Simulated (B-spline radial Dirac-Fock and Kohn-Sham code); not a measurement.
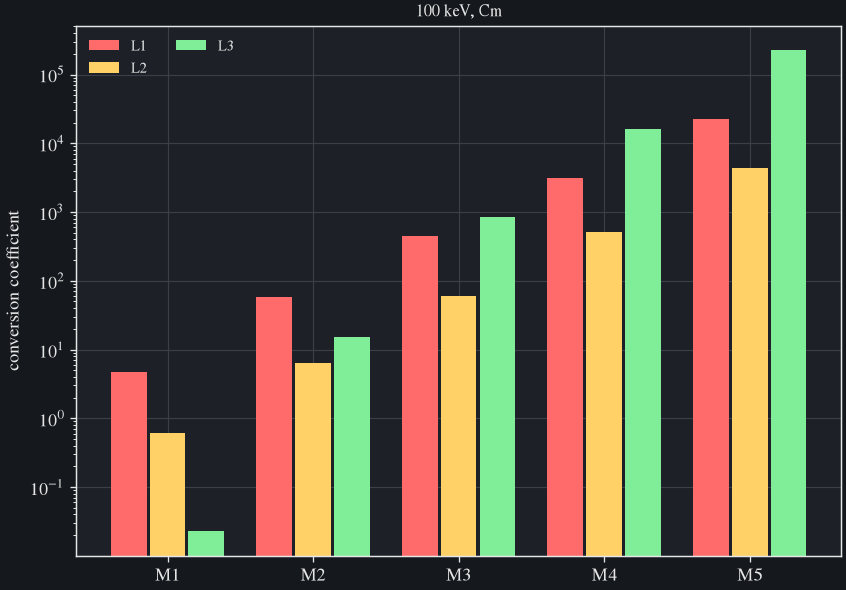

Internal conversion coefficients by shell for magnetic multipoles at a transition energy of 100 keV (K and L shells). System: curium (Z = 96). Method: a Dirac–Hartree–Slater potential of the neutral atom, no hole, surface-current nucleus (computed with a B-spline radial atomic code).

### Which of the shells shown converts most for M5?

L3, with α = 226000 out of 253000 for those shown.

### How does the sum of the shells shown change with multipole order?

From 5.31 for M1 to 253000 for M5.

### What are the L1 : L2 : L3 ratios for M5?

0.0991 : 0.0191 : 1.
